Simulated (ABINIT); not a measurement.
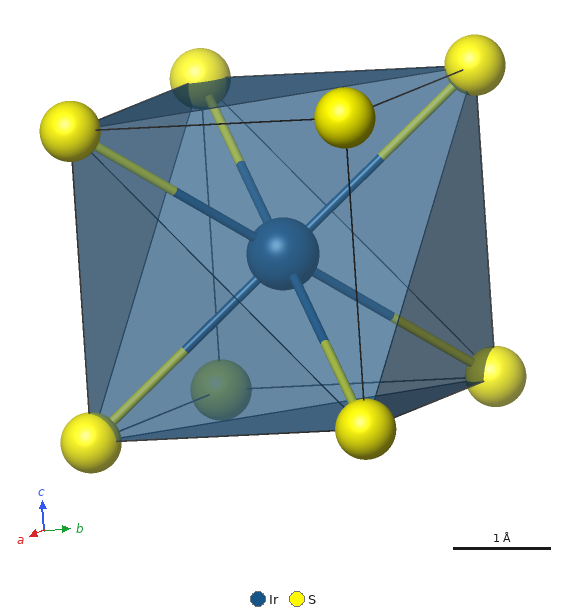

The structure (polyhedral view of the cell of the calculation, seen slightly off an axis; polyhedra are completed across the faces of the cell). An atom can appear more than once, as a periodic image.

Phonons q calculation, with input and output: IrS (part 1 of 3)

The run: phonons q calculation of IrS (2 atoms in the cell). Method and program: Kohn-Sham DFT of a periodic cell, AM05, JTH PAW PBE v2.0, no spin polarisation (ABINIT 10.8.3).

The structure was built on a prototype by a generator; it need not be a known phase.

### The program's output
```
.Version 10.8.3 of ABINIT
 DATASET    1 : space group R-3 m (#166); Bravais hR (rhombohedral)
================================================================================
 Values of the parameters that define the memory need for DATASET  1.
     intxc =       0    ionmov =       0      iscf =      17    lmnmax =      18
     lnmax =       6     mgfft =      30  mpssoang =       3    mqgrid =    3001
     natom =       2  nloc_mem =       2    nspden =       1   nspinor =       1
    nsppol =       1      nsym =      12    n1xccc =       1    ntypat =       2
    occopt =       3   xclevel =       2
       mpw =        1134          nfft =       27000          nkpt =          32
 PAW method is used; the additional fine FFT grid is defined by:
   mgfftf=        40    nfftf =     64000
================================================================================
================================================================================

 DATASET    2 : space group R-3 m (#166); Bravais hR (rhombohedral)
================================================================================
 Values of the parameters that define the memory need for DATASET  2 (RF).
     intxc =       0      iscf =       7    lmnmax =      18     lnmax =       6
     mgfft =      30  mpssoang =       3    mqgrid =    3001     natom =       2
  nloc_mem =       2    nspden =       1   nspinor =       1    nsppol =       1
      nsym =      12    n1xccc =       1    ntypat =       2    occopt =       3
   xclevel =       2
      nfft =       27000          nkpt =         216
================================================================================
================================================================================

--------------------------------------------------------------------------------
------------- Echo of variables that govern the present computation ------------
--------------------------------------------------------------------------------
 -outvars: echo values of preprocessed input variables --------
            acell      6.4683987777E+00  6.4683987777E+00  6.4683987781E+00 Bohr
              amu      1.92220000E+02  3.20660000E+01
             ecut      2.00000000E+01 Hartree
           getwfk1          0
           getwfk2          1
             iscf1         17
             iscf2          7
                       outvar_i_n : Printing only first  50 k-points.
              ixc     -120135
           jdtset        1    2
                       outvar_i_n : Printing only first  50 k-points.
           kptopt1          1
           kptopt2          3
         kptrlatt        6    0    0      0    6    0      0    0    6
          kptrlen      3.88103927E+01
            natom           2
            nband1         19
            nband2         19
           nbdbuf1          4
           nbdbuf2          2
           ndtset           2
            ngfft          30      30      30
          ngfftdg          40      40      40
             nkpt1         32
             nkpt2        216
            nline1          6
            nline2          4
             nqpt1          0
             nqpt2          1
            nstep          80
             nsym          12
           ntypat           2
                       prtocc : prtvol=0, do not print more k-points.
           occopt           3
        optdriver1          0
        optdriver2          1
        pawecutdg      4.00000000E+01 Hartree
         pawxcdev           0
           prtden           0
        prtebands           0
           prteig           0
            prtwf1          1
            prtwf2          0
              qpt1     0.00000000E+00  0.00000000E+00  0.00000000E+00
              qpt2     5.00000000E-01  0.00000000E+00  0.00000000E+00
           rfphon1          0
           rfphon2          1
            rprim      6.4796884330E-01  3.7410498610E-01  6.6346200910E-01
                      -6.4796884330E-01  3.7410498610E-01  6.6346200910E-01
                       0.0000000000E+00 -7.4820997220E-01  6.6346200900E-01
          spgroup         166
           tolvrs      1.00000000E-11
           tolwfr1     1.00000000E-14
           tolwfr2     0.00000000E+00
           tsmear      7.34986000E-03 Hartree
            typat      1  2
           useylm           1
                       outvars : Printing only first  50 k-points.
           xangst      0.0000000000E+00 -7.9187176626E-11  3.4064752477E+00
                       0.0000000000E+00  0.0000000000E+00  0.0000000000E+00
            xcart      0.0000000000E+00 -1.4964207651E-10  6.4373052729E+00
                       0.0000000000E+00  0.0000000000E+00  0.0000000000E+00
             xred      5.0000000000E-01  5.0000000000E-01  5.0000000000E-01
                       0.0000000000E+00  0.0000000000E+00  0.0000000000E+00
            znucl       77.00000   16.00000

================================================================================

 chkinp: Checking input parameters for consistency, jdtset=   1.

 chkinp: Checking input parameters for consistency, jdtset=   2.

================================================================================
== DATASET  1 ==================================================================

--- !DatasetInfo
iteration_state: {dtset: 1, }
dimensions: {natom: 2, nkpt: 32, mband: 19, nsppol: 1, nspinor: 1, nspden: 1, mpw: 1134, }
cutoff_energies: {ecut:  20.0, pawecutdg:  40.0, }
electrons: {nelect:   2.10000000E+01, charge:   0.00000000E+00, occopt:   3.00000000E+00, tsmear:   7.34986000E-03, }
meta: {optdriver: 0, ionmov: 0, optcell: 0, iscf: 17, paral_kgb: 0, }
...

 Real(R)+Recip(G) space primitive vectors, cartesian coordinates (Bohr,Bohr^-1):
 R(1)=  4.1913209  2.4198602  4.2915368  G(1)=  0.1192941  0.0688745  0.0776723
 R(2)= -4.1913209  2.4198602  4.2915368  G(2)= -0.1192941  0.0688745  0.0776723
 R(3)=  0.0000000 -4.8397205  4.2915368  G(3)=  0.0000000 -0.1377490  0.0776723
 Unit cell volume ucvol=  2.6115918E+02 bohr^3
 Angles (23,13,12)=  8.07772717E+01  8.07772717E+01  8.07772717E+01 degrees

 Coarse grid specifications (used for wave-functions):

 getcut: wavevector=  0.0000  0.0000  0.0000  ngfft=  30  30  30
         ecut(hartree)=     20.000   => boxcut(ratio)=   2.30530

 getcut : COMMENT -
  Note that boxcut > 2.2 ; recall that boxcut=Gcut(box)/Gcut(sphere) = 2
  is sufficient for exact treatment of convolution.
  Such a large boxcut is a waste : you could raise ecut
  e.g. ecut=   26.572155 Hartrees makes boxcut=2

 Fine grid specifications (used for densities):

 getcut: wavevector=  0.0000  0.0000  0.0000  ngfft=  40  40  40
         ecut(hartree)=     40.000   => boxcut(ratio)=   2.17225

--- Pseudopotential description ------------------------------------------------
- pspini: atom type   1  psp file is ./Ir.GGA_PBE-JTH.xml
 Pseudopotential format is: paw10
 basis_size (lnmax)=  6 (lmn_size= 18), orbitals=   0   0   1   1   2   2
 Spheres core radius: rc_sph= 2.51065676
 Shapefunction is SIN type: shapef(r)=[sin(pi*r/rshp)/(pi*r/rshp)]**2
 Radius for shape functions =  2.20407242
 Compensation charge density is not taken into account in XC energy/potential

- pspini: atom type   2  psp file is ./S.GGA_PBE-JTH.xml
 Pseudopotential format is: paw10
 basis_size (lnmax)=  4 (lmn_size=  8), orbitals=   0   0   1   1
 Spheres core radius: rc_sph= 1.90380259
 Shapefunction is SIN type: shapef(r)=[sin(pi*r/rshp)/(pi*r/rshp)]**2
 Radius for shape functions =  1.40128485
 Compensation charge density is not taken into account in XC energy/potential

   8.04135114E+02                                ecore*ucvol(ha*bohr**3)
--------------------------------------------------------------------------------

================================================================================

--- !BeginCycle
iteration_state: {dtset: 1, }
solver: {iscf: 17, nstep: 80, nline: 6, wfoptalg: 10, }
tolerances: {tolwfr: 1.00E-14, tolvrs: 1.00E-11, }
...

     iter   Etot(hartree)      deltaE(h)  residm     nres2
 ETOT  1  -86.358078291812    -8.636E+01 7.733E+00 5.139E+00
 ETOT  2  -87.331541841962    -9.735E-01 5.673E-03 4.091E+00
 ETOT  3  -87.324028640350     7.513E-03 1.825E-03 5.997E-01
 ETOT  4  -87.322470963573     1.558E-03 5.381E-04 3.147E-02
 ETOT  5  -87.322603273782    -1.323E-04 4.466E-05 4.162E-03
 ETOT  6  -87.322620468134    -1.719E-05 1.156E-05 3.274E-04
 ETOT  7  -87.322620495764    -2.763E-08 7.909E-07 3.164E-05
 ETOT  8  -87.322620428516     6.725E-08 5.196E-09 6.448E-07
 ETOT  9  -87.322620429662    -1.145E-09 2.211E-10 8.038E-08
 ETOT 10  -87.322620429687    -2.571E-11 6.360E-12 1.411E-08
 ETOT 11  -87.322620429666     2.093E-11 2.474E-12 1.534E-09
 ETOT 12  -87.322620429664     2.558E-12 1.390E-13 6.251E-11
 ETOT 13  -87.322620429664    -2.558E-13 9.986E-15 6.764E-12

 At SCF step   13  max residual=  9.99E-15 < tolwfr=  1.00E-14 AND nres2   =  6.76E-12 < tolvrs=  1.00E-11 =>converged.

 Cartesian components of stress tensor (hartree/bohr^3)
  sigma(1 1)=  1.21825652E-03  sigma(3 2)= -3.57907078E-13
  sigma(2 2)=  1.21825652E-03  sigma(3 1)=  0.00000000E+00
  sigma(3 3)=  7.76267986E-04  sigma(2 1)=  0.00000000E+00

--- !ResultsGS
iteration_state: {dtset: 1, }
comment   : Summary of ground state results
lattice_vectors:
- [  4.1913209,   2.4198602,   4.2915368, ]
- [ -4.1913209,   2.4198602,   4.2915368, ]
- [  0.0000000,  -4.8397205,   4.2915368, ]
lattice_lengths: [   6.46840,    6.46840,    6.46840, ]
lattice_angles: [ 80.777,  80.777,  80.777, ] # degrees, (23, 13, 12)
lattice_volume:   2.6115918E+02
convergence: {deltae: -2.558E-13, res2:  6.764E-12, residm:  9.986E-15, diffor: null, }
etotal    :  -8.73226204E+01
entropy   :   0.00000000E+00
fermie    :   2.77217376E-01
cartesian_stress_tensor: # hartree/bohr^3
- [  1.21825652E-03,   0.00000000E+00,   0.00000000E+00, ]
- [  0.00000000E+00,   1.21825652E-03,  -3.57907078E-13, ]
- [  0.00000000E+00,  -3.57907078E-13,   7.76267986E-04, ]
pressure_GPa:  -3.1508E+01
xred      :
- [  5.0000E-01,   5.0000E-01,   5.0000E-01, Ir]
- [  0.0000E+00,   0.0000E+00,   0.0000E+00,  S]
cartesian_forces: # hartree/bohr
- [ -0.00000000E+00,  -0.00000000E+00,  -0.00000000E+00, ]
- [ -0.00000000E+00,  -0.00000000E+00,  -0.00000000E+00, ]
force_length_stats: {min:   0.00000000E+00, max:   0.00000000E+00, mean:   0.00000000E+00, }
...

 Integrated electronic density in atomic spheres:
 ------------------------------------------------
 Atom  Sphere_radius  Integrated_density
    1        2.51066         13.03993269
    2        1.90380          3.35243177

================================================================================

 ----iterations are completed or convergence reached----

 Mean square residual over all n,k,spin=   56.552E-16; max=  99.856E-16
 reduced coordinates (array xred) for    2 atoms
       0.500000000000      0.500000000000      0.500000000000
       0.000000000000      0.000000000000      0.000000000000
 rms dE/dt=  0.0000E+00; max dE/dt=  0.0000E+00; dE/dt below (all hartree)
    1       0.000000000000      0.000000000000      0.000000000000
    2       0.000000000000      0.000000000000      0.000000000000

 cartesian coordinates (angstrom) at end:
    1      0.00000000000000    -0.00000000007919     3.40647524772203
    2      0.00000000000000     0.00000000000000     0.00000000000000

 cartesian forces (hartree/bohr) at end:
    1     -0.00000000000000    -0.00000000000000    -0.00000000000000
    2     -0.00000000000000    -0.00000000000000    -0.00000000000000
 frms,max,avg= 0.0000000E+00 0.0000000E+00   0.000E+00  0.000E+00  0.000E+00 h/b

 cartesian forces (eV/Angstrom) at end:
    1     -0.00000000000000    -0.00000000000000    -0.00000000000000
    2     -0.00000000000000    -0.00000000000000    -0.00000000000000
 frms,max,avg= 0.0000000E+00 0.0000000E+00   0.000E+00  0.000E+00  0.000E+00 e/A
 length scales=  6.468398777700  6.468398777700  6.468398778100 bohr
              =  3.422929221870  3.422929221870  3.422929222081 angstroms
 Fermi (or HOMO) energy (hartree) =   0.27722   Average Vxc (hartree)=  -0.40816
 Eigenvalues (hartree) for nkpt=  32  k points:
 kpt#   1, nband= 19, wtk=  0.00463, kpt=  0.0000  0.0000  0.0000 (reduced coord)
  -1.50396   -1.50396   -1.49758   -0.23707    0.17608    0.17608    0.20649    0.20649
   0.23295    0.23295    0.23839    0.24241    0.29198    0.49390    0.61011    0.61011
   0.70198    0.76539    0.78951
      occupation numbers for kpt#   1
   2.00000    2.00000    2.00000    2.00000    2.00000    2.00000    1.99987    1.99987
   1.99516    1.99516    1.98989    1.98260    0.23671    0.00000    0.00000    0.00000
   0.00000    0.00000    0.00000
 prteigrs : prtvol=0 or 1, do not print more k-points.

--- !EnergyTerms
iteration_state     : {dtset: 1, }
comment             : Components of total free energy in Hartree
kinetic             :  1.39459347637600E+01
hartree             :  1.56801135489444E+01
xc                  : -6.94253083298619E+00
Ewald energy        : -6.90235562455632E+01
psp_core            :  3.07909959826471E+00
local_psp           : -5.33528928596642E+01
PAW spherical_terms :  9.30483485215734E+00
internal            : -8.73089971750871E+01
'-kT*entropy'       : -1.36222299902966E-02
total_energy        : -8.73226194050774E+01
total_energy_eV     : -2.37616952464236E+03
...

--- !EnergyTermsDC
iteration_state     : {dtset: 1, }
comment             : '"Double-counting" decomposition of free energy'
band_energy         : -7.00200476395721E+00
Ewald energy        : -6.90235562455632E+01
psp_core            :  3.07909959826471E+00
xc_dc               : -1.48193290203658E+01
PAW spherical_terms :  4.56792231947643E-01
internal            : -8.73089981996738E+01
'-kT*entropy'       : -1.36222299902966E-02
total_energy_dc     : -8.73226204296641E+01
total_energy_dc_eV  : -2.37616955252278E+03
...

--- !EnergyTermsWithPAWCore
iteration_state     : {dtset: 1, }
comment             : 'Components of total free energy, including PAW core contributions'
Total energy        : -1.82163836925596E+04
Total energy DC     : -1.82163836935842E+04
Total energy (eV)   : -4.95693052663228E+05
Total energy DC (eV): -4.95693052691108E+05
...

 Cartesian components of stress tensor (hartree/bohr^3)
  sigma(1 1)=  1.21825652E-03  sigma(3 2)= -3.57907078E-13
  sigma(2 2)=  1.21825652E-03  sigma(3 1)=  0.00000000E+00
  sigma(3 3)=  7.76267986E-04  sigma(2 1)=  0.00000000E+00

-Cartesian components of stress tensor (GPa)         [Pressure= -3.1508E+01 GPa]
- sigma(1 1)=  3.58423443E+01  sigma(3 2)= -1.05299898E-08
- sigma(2 2)=  3.58423443E+01  sigma(3 1)=  0.00000000E+00
- sigma(3 3)=  2.28385926E+01  sigma(2 1)=  0.00000000E+00

================================================================================
== DATASET  2 ==================================================================

--- !DatasetInfo
iteration_state: {dtset: 2, }
dimensions: {natom: 2, nkpt: 216, mband: 19, nsppol: 1, nspinor: 1, nspden: 1, mpw: 1143, }
cutoff_energies: {ecut:  20.0, pawecutdg:  40.0, }
electrons: {nelect:   2.10000000E+01, charge:   0.00000000E+00, occopt:   3.00000000E+00, tsmear:   7.34986000E-03, }
meta: {optdriver: 1, rfphon: 1, }
...

 mkfilename : getwfk/=0, take file _WFK from output of DATASET   1.

 Real(R)+Recip(G) space primitive vectors, cartesian coordinates (Bohr,Bohr^-1):
 R(1)=  4.1913209  2.4198602  4.2915368  G(1)=  0.1192941  0.0688745  0.0776723
 R(2)= -4.1913209  2.4198602  4.2915368  G(2)= -0.1192941  0.0688745  0.0776723
 R(3)=  0.0000000 -4.8397205  4.2915368  G(3)=  0.0000000 -0.1377490  0.0776723
 Unit cell volume ucvol=  2.6115918E+02 bohr^3
 Angles (23,13,12)=  8.07772717E+01  8.07772717E+01  8.07772717E+01 degrees
 setup1 : take into account q-point for computing boxcut.

 Coarse grid specifications (used for wave-functions):

 getcut: wavevector=  0.5000  0.0000  0.0000  ngfft=  30  30  30
         ecut(hartree)=     20.000   => boxcut(ratio)=   2.22801

 getcut : COMMENT -
  Note that boxcut > 2.2 ; recall that boxcut=Gcut(box)/Gcut(sphere) = 2
  is sufficient for exact treatment of convolution.
  Such a large boxcut is a waste : you could raise ecut
  e.g. ecut=   24.820069 Hartrees makes boxcut=2

 Fine grid specifications (used for densities):

 getcut: wavevector=  0.5000  0.0000  0.0000  ngfft=  40  40  40
         ecut(hartree)=     40.000   => boxcut(ratio)=   2.11782
--------------------------------------------------------------------------------

 ==>  initialize data related to q vector <==

 The list of irreducible perturbations for this q vector is:
    1)    idir= 1    ipert=   1
    2)    idir= 2    ipert=   1
    3)    idir= 1    ipert=   2
    4)    idir= 2    ipert=   2
```

The ABINIT run behind this took 51 min on one thread of Intel Xeon Platinum 8375C (Ice Lake). Launch command: `abinit run.abi > log 2>&1`. The host was shared with other jobs.
